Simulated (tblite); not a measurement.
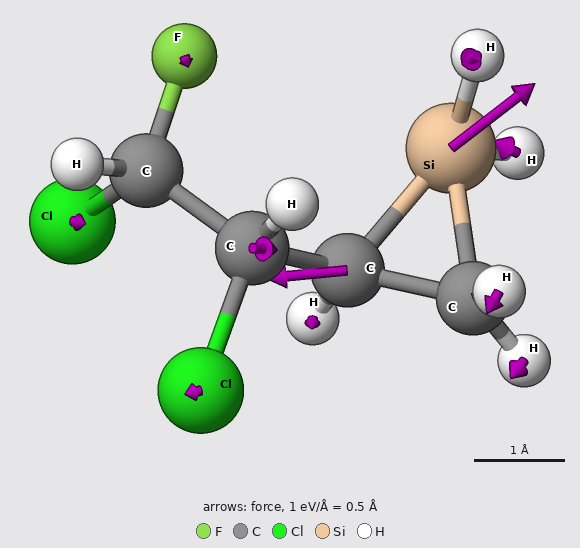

Starting geometry of C4H7Cl2FSi with the computed forces as purple arrows. The picture is a ball-and-stick view, seen at a tilt.

Level of theory: GFN2-xTB geometry optimisation, gas phase in tblite 0.8.0. 

> What follows when this structure is relaxed?

It isn't relaxed: the largest force vector, on the Si atom, is 2.41 eV/Å. The final displacements follow the starting forces only in part (cosine between the two patterns 0.46). An H atom moves most after the best rigid fit: 0.27 Å. Largest moves by element: H 0.27 Å, Si 0.17 Å, Cl 0.15 Å, C 0.06 Å, F 0.04 Å. Among the contacts that change: C–Si 1.838 → 1.900 Å, C–C 1.495 → 1.537 Å, H–Si 1.485 → 1.449 Å, C–C 1.519 → 1.488 Å. Bond angles that change, for instance: C–Si–H 106.6° → 118.5°, Si–C–H 113.5° → 121.2°, Si–C–H 113.5° → 120.1°. The energy falls by 10.2 kcal/mol in 40 geometry steps. The run took 0.6 s on 1 thread of Arm Neoverse N1, with other jobs on the host.
